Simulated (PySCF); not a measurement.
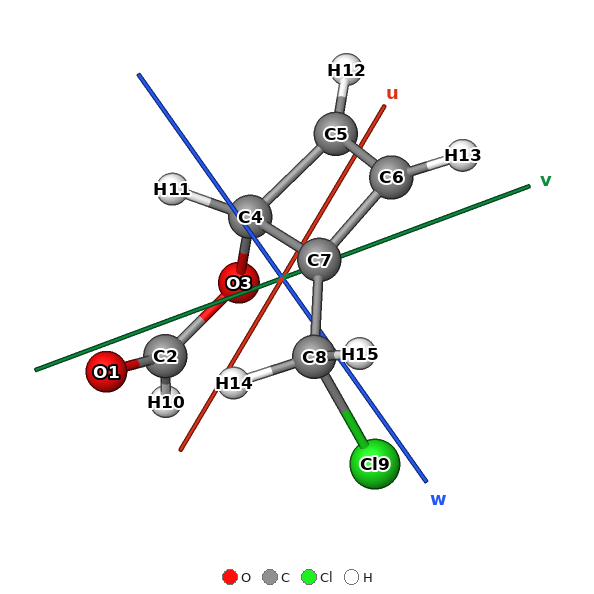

The lines u, v and w are the principal axes of the g tensor. Charge 0, doublet. Computed geometry: GFN2-xTB optimisation. No frequency run is at hand to confirm it as a minimum. Properties computed with UKS B3LYP, pcH-1 on C Cl H O, non-relativistic, mean-field spin-orbit, GIAO (PySCF 2.14.0).

### Along which axis does g lie farthest from the free-electron value?

Along u: the shift is 1531 ppm.

Give the principal values and shifts.

```tsv
axis	g	shift (ppm)
u	2.00385	1531
v	2.00144	−878
w	2.00227	−47
```

Time and hardware: the PySCF run behind this (15 atoms in its input) took 1.7 min on one thread of Arm Neoverse V2, with a peak memory of 1 GiB. The host was shared with other jobs, which can slow a run.
